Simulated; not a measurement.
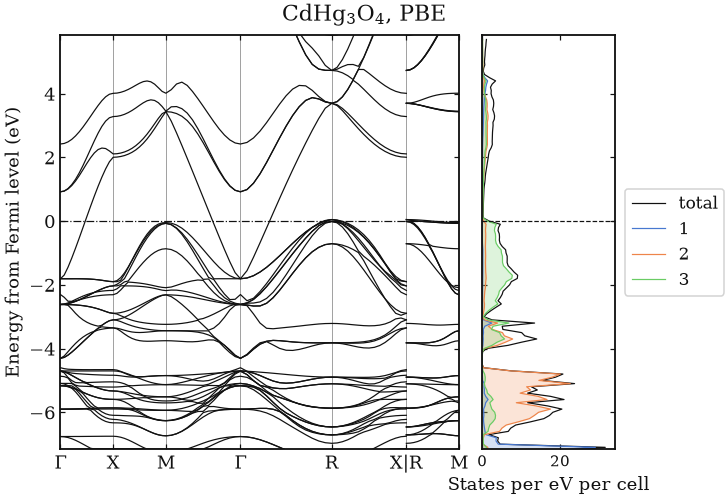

Band structure and density of states. Energies are counted from the Fermi level. The partial curves are projected on Löwdin-orthogonalised atomic shells.

Structure: CdHg₃O₄, space group Pm-3m (No. 221), 8 atoms in the cell.

Computed with an electronic-structure code: DFT PBE, scalar-relativistic, plane waves, PAW, no spin polarisation, 8×8×8 k mesh, Gaussian smearing of 0.1 eV.

Q: Assign each number in the legend. The candidates: Cd, Hg, O.

A: 1 is Cd; 2 is Hg; 3 is O.

Q: Metal, semiconductor or insulator?

A: A metal: bands cross the Fermi level along this path.

The structure is an invented one, so it need not be a known or stable phase. Spin-orbit coupling is left out, which matters for Hg.

Time and hardware: the PBE single point behind this (8 atoms in its input) took 1.9 min (wall time) on one thread of Arm Neoverse V1, with a peak memory of 0.66 GiB. The host was shared with other jobs. The program was a development build.
